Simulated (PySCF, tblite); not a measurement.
**C4H9GeNOSi: geometry, infrared bands and NMR shifts**

Aim: predict the infrared bands and NMR shifts of C4H9GeNOSi (`[GeH3][O][SiH2]n1cccc1`).

Computed with tblite 0.8.0 and PySCF 2.14.0, with density-fitted response routines of our own, on a single molecule in the gas phase. Atoms count from 0, in the outputs and in this text.

### 1 The starting structure

17 atoms, charge 0, multiplicity 1; geometry from: force field or distance geometry start.

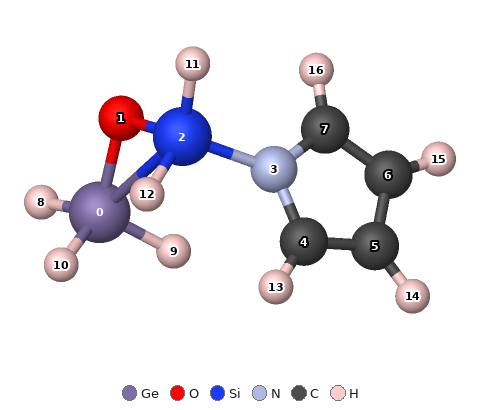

As it starts; germanium purple, oxygen red, silicon blue, nitrogen light blue, carbon dark grey, hydrogen pink, atoms numbered.

### 2 Relaxing the molecule with GFN2-xTB

What the job is given:

```
{"job": {"kind": "relax", "xc": "GFN2-xTB", "basis": "xTB"}, "charge": 0, "multiplicity": 1}
Ge    -2.598600    -0.664700    -0.086000
O     -2.045100     0.450500    -1.385200
Si    -0.837000     1.441700    -0.639900
N      0.615500     0.485400    -0.280300
C      1.079600     0.176500     0.961600
C      2.199700    -0.615500     0.840600
C      2.423100    -0.800300    -0.512200
C      1.428600    -0.113200    -1.163600
H     -3.740600    -1.555200    -0.643900
H     -1.449000    -1.578600     0.383400
H     -3.158900     0.147200     1.116100
H     -0.485800     2.513800    -1.579600
H     -1.370700     2.066800     0.596800
H      0.631800     0.507400     1.877700
H      2.792400    -1.007300     1.657600
H      3.214700    -1.379600    -0.948700
H      1.293100    -0.062800    -2.238000
```

Command:

```
> OMP_NUM_THREADS=1 python probes_run.py task.json out
```

One launch serves the whole session: the jobs run in the order shown.

The log of the run:

```text
step      E/eV     max force
  0    -649.40213    2.395
  1    -649.57050    1.657
  2    -649.65444    0.802
  3    -649.70715    1.039
  4    -649.75104    0.630
  5    -649.77507    0.386
  6    -649.79189    0.376
  7    -649.80972    0.418
  8    -649.82824    0.432
  9    -649.84878    0.356
 10    -649.86474    0.290
 11    -649.87837    0.299
 12    -649.89054    0.281
 13    -649.90348    0.324
 14    -649.91867    0.326
 15    -649.92980    0.246
 16    -649.93546    0.205
 17    -649.94059    0.208
 18    -649.94778    0.309
 19    -649.95806    0.326
 20    -649.96909    0.239
 21    -649.97817    0.224
 22    -649.98608    0.241
 23    -649.99356    0.264
 24    -649.99984    0.218
 25    -650.00446    0.165
 26    -650.00785    0.209
 27    -650.01130    0.218
 28    -650.01551    0.174
 29    -650.01931    0.156
 30    -650.02144    0.094
 31    -650.02223    0.097
 32    -650.02276    0.073
 33    -650.02330    0.060
 34    -650.02431    0.053
 35    -650.02451    0.053
 36    -650.02477    0.053
 37    -650.02498    0.047
 38    -650.02527    0.037
 39    -650.02546    0.037
 40    -650.02558    0.027
 41    -650.02568    0.025
 42    -650.02583    0.027
 43    -650.02601    0.028
 44    -650.02620    0.029
 45    -650.02634    0.027
 46    -650.02644    0.025
 47    -650.02654    0.025
 48    -650.02666    0.025
 49    -650.02680    0.031
 50    -650.02697    0.036
 51    -650.02716    0.037
 52    -650.02738    0.032
 53    -650.02756    0.031
 54    -650.02770    0.030
 55    -650.02786    0.035
 56    -650.02806    0.034
 57    -650.02829    0.043
 58    -650.02844    0.033
 59    -650.02851    0.020
 60    -650.02855    0.016
 61    -650.02859    0.016
 62    -650.02865    0.016
 63    -650.02871    0.018
 64    -650.02879    0.019
 65    -650.02885    0.016
 66    -650.02890    0.013
 67    -650.02894    0.015
 68    -650.02900    0.018
 69    -650.02907    0.020
 70    -650.02916    0.018
 71    -650.02926    0.019
 72    -650.02936    0.020
 73    -650.02947    0.024
 74    -650.02965    0.033
 75    -650.02992    0.050
 76    -650.03009    0.087
 77    -650.03034    0.073
 78    -650.02782    0.168
 79    -650.03137    0.070
 80    -650.03190    0.055
 81    -650.03249    0.117
 82    -650.03391    0.070
 83    -650.03557    0.072
 84    -650.03637    0.067
 85    -650.03758    0.061
 86    -650.03797    0.119
 87    -650.03866    0.057
 88    -650.03919    0.049
 89    -650.04009    0.086
 90    -650.04091    0.077
 91    -650.04189    0.067
 92    -650.04266    0.051
 93    -650.04319    0.052
 94    -650.04356    0.049
 95    -650.04395    0.052
 96    -650.04463    0.055
 97    -650.04552    0.064
 98    -650.04655    0.087
 99    -650.04741    0.061
100    -650.04808    0.055
101    -650.04868    0.069
102    -650.04947    0.090
103    -650.05051    0.105
104    -650.05165    0.097
105    -650.05261    0.066
106    -650.05343    0.072
107    -650.05413    0.095
108    -650.05549    0.141
109    -650.05692    0.119
110    -650.05809    0.086
111    -650.05870    0.058
112    -650.05925    0.064
113    -650.05986    0.064
114    -650.06209    0.094
115    -650.06406    0.134
116    -650.06674    0.165
117    -650.06933    0.173
118    -650.07102    0.151
119    -650.07214    0.145
120    -650.07397    0.091
121    -650.07536    0.097
122    -650.07701    0.100
123    -650.07898    0.126
124    -650.08067    0.119
125    -650.08174    0.104
126    -650.08251    0.068
127    -650.08307    0.050
128    -650.08340    0.034
129    -650.08359    0.032
130    -650.08378    0.026
131    -650.08404    0.028
132    -650.08423    0.034
133    -650.08442    0.032
134    -650.08459    0.025
135    -650.08474    0.027
136    -650.08489    0.027
137    -650.08507    0.029
138    -650.08528    0.041
139    -650.08553    0.045
140    -650.08580    0.048
141    -650.08613    0.054
142    -650.08651    0.053
143    -650.08696    0.048
144    -650.08749    0.066
145    -650.08812    0.076
146    -650.08876    0.080
147    -650.08932    0.054
148    -650.08978    0.058
149    -650.09032    0.058
150    -650.09117    0.063
151    -650.09291    0.077
152    -650.09475    0.093
153    -650.09709    0.102
154    -650.09844    0.162
155    -650.10148    0.096
156    -650.10367    0.081
157    -650.10513    0.095
158    -650.10583    0.085
159    -650.10662    0.060
160    -650.10743    0.078
161    -650.10790    0.042
162    -650.10806    0.078
163    -650.10868    0.077
164    -650.10905    0.047
165    -650.10955    0.054
166    -650.10989    0.045
167    -650.11017    0.043
168    -650.11039    0.052
169    -650.11068    0.048
170    -650.11085    0.036
171    -650.11105    0.032
172    -650.11134    0.035
173    -650.11190    0.061
174    -650.11257    0.098
175    -650.11337    0.119
176    -650.11466    0.130
177    -650.11644    0.124
178    -650.11887    0.107
179    -650.11987    0.093
180    -650.11907    0.134
181    -650.12135    0.058
182    -650.12176    0.043
183    -650.12225    0.047
184    -650.12291    0.053
185    -650.12295    0.082
186    -650.12333    0.051
187    -650.12353    0.029
188    -650.12378    0.024
189    -650.12401    0.038
190    -650.12411    0.034
191    -650.12430    0.031
192    -650.12453    0.029
193    -650.12465    0.025
194    -650.12474    0.028
195    -650.12481    0.027
196    -650.12486    0.015
197    -650.12489    0.013
198    -650.12491    0.010
199    -650.12492    0.009
```

Along the way: (not every step is listed)

```csv
step,energy from step 0 (eV),largest force (eV/Å)
0,0.0000,2.3951
1,-0.1684,1.6568
2,-0.2523,0.8018
3,-0.3050,1.0389
4,-0.3489,0.6299
5,-0.3729,0.3860
6,-0.3898,0.3759
7,-0.4076,0.4177
8,-0.4261,0.4317
26,-0.6057,0.2093
44,-0.6241,0.0290
62,-0.6265,0.0164
80,-0.6298,0.0550
98,-0.6444,0.0868
116,-0.6646,0.1650
134,-0.6825,0.0250
152,-0.6926,0.0934
170,-0.7087,0.0365
188,-0.7216,0.0242
194,-0.7226,0.0282
195,-0.7227,0.0268
196,-0.7227,0.0149
197,-0.7228,0.0126
198,-0.7228,0.0099
199,-0.7228,0.0086
```

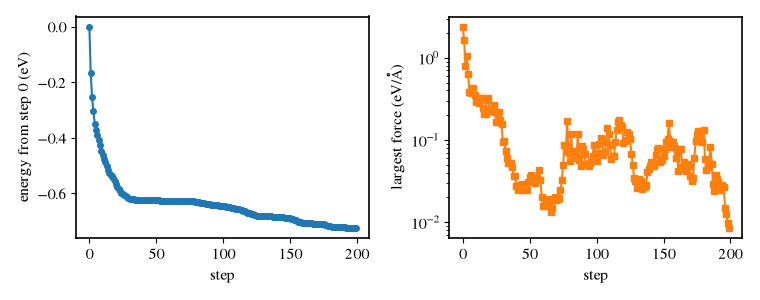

Energy and force, step by step.

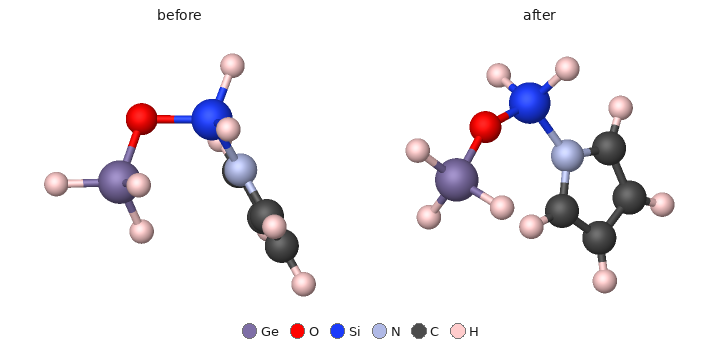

Before and after, at one scale.

Distances of close pairs at the start and the end, largest changes first:

| bond | before (Å) | after (Å) | change (Å) |
| --- | --- | --- | --- |
| Ge0–Si2 | 2.801 | 3.256 | +0.454 |
| O1–Si2 | 1.731 | 1.611 | -0.120 |
| Ge0–O1 | 1.799 | 1.741 | -0.058 |
| Ge0–H8 | 1.552 | 1.496 | -0.056 |
| Ge0–H10 | 1.555 | 1.500 | -0.055 |
| Ge0–H9 | 1.542 | 1.500 | -0.041 |
| C5–C6 | 1.384 | 1.416 | +0.032 |
| N3–C7 | 1.342 | 1.369 | +0.028 |

The end geometry stands in the next job.

### 3 Vibrational analysis with GFN2-xTB

What the job is given:

```
{"job": {"kind": "ir", "xc": "GFN2-xTB", "basis": "xTB"}, "charge": 0, "multiplicity": 1}
Ge    -2.918792    -0.474009     0.624846
O     -2.077283     0.470348    -0.571754
Si    -0.736225     1.066851    -1.235678
N      0.682145     0.327207    -0.526771
C      0.746898    -0.655761     0.422946
C      2.048252    -0.952578     0.688294
C      2.835246    -0.114630    -0.137989
C      1.970524     0.647366    -0.861661
H     -4.348775    -0.101495     0.394294
H     -2.633482    -1.916017     0.324106
H     -2.407876    -0.057716     1.972320
H     -0.793969     0.712928    -2.651860
H     -0.697068     2.496367    -0.933363
H     -0.154582    -1.072432     0.839765
H      2.410449    -1.679570     1.388817
H      3.906658    -0.088978    -0.183432
H      2.160881     1.404148    -1.596395
```

The log of the run:

```text
mode    cm-1     km/mol
  1      17.9      0.41
  2      43.9      8.14
  3      68.7      2.35
  4     122.9      0.73
  5     148.7      0.09
  6     152.5      5.03
  7     274.0     12.89
  8     387.8     38.86
  9     493.6     45.10
 10     540.8     51.32
 11     573.3    105.63
 12     574.4      3.47
 13     594.3     78.14
 14     597.5     77.04
 15     603.4      2.75
 16     734.9    593.38
 17     753.6      6.28
 18     761.2    299.73
 19     780.0      4.73
 20     783.6     82.91
 21     802.3    237.83
 22     808.0    190.16
 23     822.0      1.32
 24     837.8      0.00
 25     839.2      0.51
 26     923.4     13.31
 27     994.8    391.12
 28    1076.1     33.12
 29    1083.0      0.81
 30    1100.2     19.57
 31    1193.1      3.46
 32    1257.9    177.22
 33    1326.7      3.11
 34    1405.3     25.45
 35    1473.5    142.66
 36    1566.1      0.93
 37    1938.9     66.17
 38    2013.9    492.17
 39    2044.7    467.57
 40    2256.5    400.52
 41    2274.6    159.44
 42    3088.0     61.92
 43    3151.4      9.91
 44    3159.6     63.12
 45    3169.5     38.67
```

The strongest bands and the atoms that carry them (share of the mass-weighted mode):

| cm⁻¹ | km/mol | atoms |
| --- | --- | --- |
| 735 | 593.4 | H10 24 %, H9 24 %, H8 21 % |
| 761 | 299.7 | H12 37 %, H11 34 % |
| 802 | 237.8 | H10 56 %, H9 28 %, H8 11 % |
| 808 | 190.2 | H8 43 %, H9 37 % |
| 995 | 391.1 | O1 67 %, Si2 23 % |
| 2014 | 492.2 | H9 49 %, H10 49 % |
| 2045 | 467.6 | H8 81 % |
| 2256 | 400.5 | H12 68 %, H11 28 % |

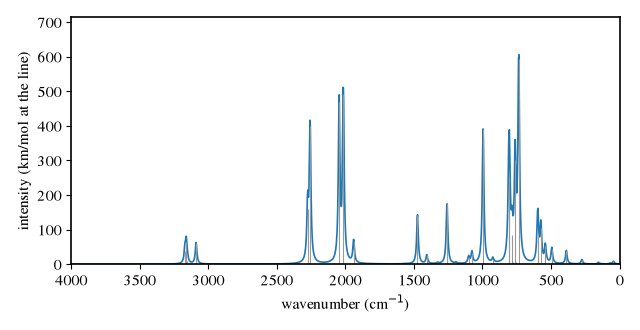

The infrared spectrum from these modes, unscaled. Lines are broadened to a width of 14 cm⁻¹ (Lorentzian).

### 4 Shielding tensors: PBE0/pcSseg-1

Same as in step 3 but for these lines:

```diff
@@ -1,2 +1,2 @@
-{"job": {"kind": "ir", "xc": "GFN2-xTB", "basis": "xTB"}, "charge": 0, "multiplicity": 1}
+{"job": {"kind": "nmr", "xc": "PBE0", "basis": "pcSseg-1"}, "charge": 0, "multiplicity": 1}
 Ge    -2.918792    -0.474009     0.624846
```

With the program's defaults for keys left out, this is: GIAO PBE0/pcSseg-1 NMR shielding, non-relativistic, gas phase.

The log of the run:

```text
coarse grid: 67096 points
cycle   1  E = -2653.2092498980  dE =  7.518e-01  |g| = 1.201e+00  |ddm| = 4.013e+00
cycle   2  E = -2652.9151139897  dE =  2.941e-01  |g| = 1.697e+00  |ddm| = 1.967e+00
cycle   3  E = -2653.3718627149  dE = -4.567e-01  |g| = 2.932e-01  |ddm| = 1.492e+00
cycle   4  E = -2653.3863572928  dE = -1.449e-02  |g| = 7.520e-02  |ddm| = 2.479e-01
cycle   5  E = -2653.3870214998  dE = -6.642e-04  |g| = 1.804e-02  |ddm| = 5.577e-02
cycle   6  E = -2653.3870769485  dE = -5.545e-05  |g| = 8.430e-03  |ddm| = 1.982e-02
cycle   7  E = -2653.3870919593  dE = -1.501e-05  |g| = 1.440e-03  |ddm| = 7.439e-03
cycle   8  E = -2653.3870923547  dE = -3.954e-07  |g| = 5.893e-04  |ddm| = 1.591e-03
final grid: 140344 points
cycle   9  E = -2653.3871078368  dE =  8.251e-08  |g| = 8.741e-04  |ddm| = 1.606e-03
cycle  10  E = -2653.3871075081  dE =  3.287e-07  |g| = 1.422e-03  |ddm| = 2.001e-03
cycle  11  E = -2653.3871080245  dE = -5.164e-07  |g| = 1.521e-04  |ddm| = 1.308e-03
cycle  12  E = -2653.3871080292  dE = -4.721e-09  |g| = 8.347e-06  |ddm| = 1.035e-04
cycle  13  E = -2653.3871080292  dE = -1.182e-11  |g| = 4.931e-06  |ddm| = 1.100e-05
converged SCF energy = -2653.3871080292

GIAO shielding tensors (ppm)
atom      isotropic    diamagn.    paramagn.     s11        s22        s33       span
  0 Ge    1408.281    2756.938   -1348.657   1299.779   1313.969   1611.096    311.317
  1 O      343.157     403.364     -60.208    266.439    348.226    414.805    148.366
  2 Si     384.591     881.572    -496.981    348.456    375.786    429.531     81.075
  3 N       86.794     333.082    -246.289      7.721     66.149    186.511    178.790
  4 C       63.350     253.814    -190.464    -18.331     67.908    140.475    158.806
  5 C       70.799     257.067    -186.267    -13.353     61.497    164.254    177.607
  6 C       68.539     257.563    -189.024    -15.818     58.941    162.494    178.312
  7 C       65.349     250.185    -184.836    -13.884     63.760    146.171    160.056
  8 H       26.468      27.643      -1.175     19.138     22.239     38.027     18.889
  9 H       26.276      29.400      -3.124     19.668     22.616     36.544     16.876
 10 H       26.286      29.620      -3.334     19.681     22.842     36.336     16.655
 11 H       26.078      29.817      -3.739     21.546     25.007     31.680     10.135
 12 H       26.088      30.135      -4.047     21.540     25.069     31.655     10.115
 13 H       24.903      35.518     -10.615     19.700     25.211     29.798     10.099
 14 H       25.114      32.572      -7.458     22.539     25.515     27.287      4.748
 15 H       25.016      31.201      -6.185     22.570     25.604     26.874      4.304
 16 H       25.122      30.178      -5.056     21.360     26.191     27.817      6.457
```

Run time: 82 s. Hardware: 1 thread of Arm Neoverse N1, shared host; peak memory 1.1 GiB.

Shifts follow as δ = σ(reference) − σ, with reference shieldings (ppm) from runs at the same level and on the same kind of geometry: ¹H TMS 31.72, ¹³C TMS 186.9, ²⁹Si TMS 349.2, ¹⁵N NH3 267.7, ¹⁷O H2O 336.1, ⁷³Ge GeMe4 1331. The references are single molecules in the gas phase, so shifts against H2O, NH3, PH3, H3PO4 or CFCl3 are not on the usual liquid scales and can be off by tens of ppm. Atoms listed in one row are averaged.

```
      atoms                                         environment  σ (ppm)  δ (ppm)
     C4, C7                 aromatic CH next to a ring nitrogen     64.3    122.6
     C5, C6                                         aromatic CH     69.7    117.3
   H13, H16  hydrogen on an aromatic CH next to a ring nitrogen    25.01     6.70
   H14, H15                          hydrogen on an aromatic CH    25.06     6.65
   H11, H12                hydrogen on a silicon bonded to N, O    26.08     5.63
H8, H9, H10                 hydrogen on a germanium bonded to O    26.34     5.37
        Ge0                          germanium bonded to O, 3 H     1408      -77
         O1                             oxygen bonded to Ge, Si    343.2     -7.1
        Si2                         silicon bonded to N, O, 2 H    384.6    -35.4
         N3                          pyrrole-type ring nitrogen     86.8    180.9
```

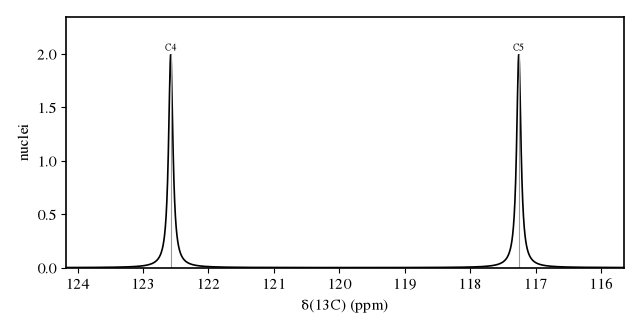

¹³C lines at the computed shifts, without couplings. Lines are broadened to a width of 0.08 ppm (Lorentzian).

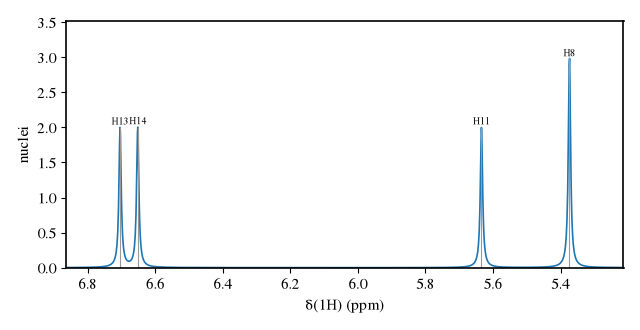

¹H lines at the computed shifts, without couplings. Lines are broadened to a width of 0.01 ppm (Lorentzian).

The run also stored atomic charges by several schemes (e):

```csv
atoms,Mulliken,IAO,Hirshfeld,ESP fit
Ge0,0.53,0.75,0.42,0.44
O1,-0.84,-0.86,-0.32,-0.41
Si2,0.99,1.15,0.45,0.52
N3,-0.71,-0.37,-0.11,0.16
"C4, C7",0.14,-0.11,-0.04,-0.32
"C5, C6",-0.17,-0.22,-0.10,-0.20
```

Hirshfeld charges:

Ge0 0.42; O1 -0.32; Si2 0.45; N3 -0.11; C4 -0.04; C5 -0.10; C6 -0.10; C7 -0.04; H8 -0.06; H9 -0.06; H10 -0.06; H11 -0.08; H12 -0.08; H13 0.04; H14 0.05; H15 0.05; H16 0.05

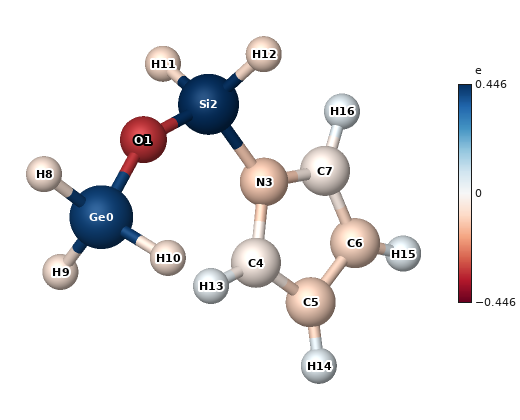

Hirshfeld charges, as colours on the atoms.

Mayer bond orders: Ge0–O1 0.70, O1–Si2 1.02, Si2–N3 0.80, N3–C4 1.11, C4–C5 1.55, C5–C6 1.34, C6–C7 1.56, C7–N3 1.14.

Ring of atoms N3, C4, C5, C6, C7: NICS(0) -13.2, NICS(1) -11.1, NICS(1)zz -30.0 ppm (means of both faces).

### 5 What came out

| quantity | value |
| --- | --- |
| strongest single infrared mode (GFN2-xTB) | 735 cm⁻¹, 593 km/mol |
| zero-point energy (GFN2-xTB) | 70.9 kcal/mol |
| ¹³C shifts against TMS (PBE0/pcSseg-1, means over atoms taken as alike) | 122.6, 117.3 ppm |
| ¹H shifts against TMS (PBE0/pcSseg-1, means over atoms taken as alike) | 6.70, 6.65, 5.63, 5.37 ppm |
| ⁷³Ge shifts against GeMe4 (PBE0/pcSseg-1) | -77 ppm |
| ¹⁷O shifts against H2O (PBE0/pcSseg-1) | -7.1 ppm |
| ²⁹Si shifts against TMS (PBE0/pcSseg-1) | -35.4 ppm |
| ¹⁵N shifts against NH3 (PBE0/pcSseg-1) | 180.9 ppm |

Relaxing lowered the energy by 0.723 eV in 199 steps; the close pair that moved most is Ge0–Si2, from 2.801 to 3.256 Å. No mode is imaginary among the 45: a minimum at this level. The strongest single mode, at 735 cm⁻¹, has its largest shares on H10, H9 and H8 (the list is cut at 3 atoms). Unscaled tight-binding wavenumbers are off by several per cent, some by more. Its intensities can rank the bands wrongly. At PBE0/pcSseg-1: The largest span, 311 ppm, is at Ge0, where the paramagnetic term is -1349 ppm. NICS(1)zz of -30 ppm above the planar ring from N3 marks a diatropic (aromatic) ring current. Spin-orbit coupling is left out, which matters for shieldings and couplings at and beside the heavy atoms.
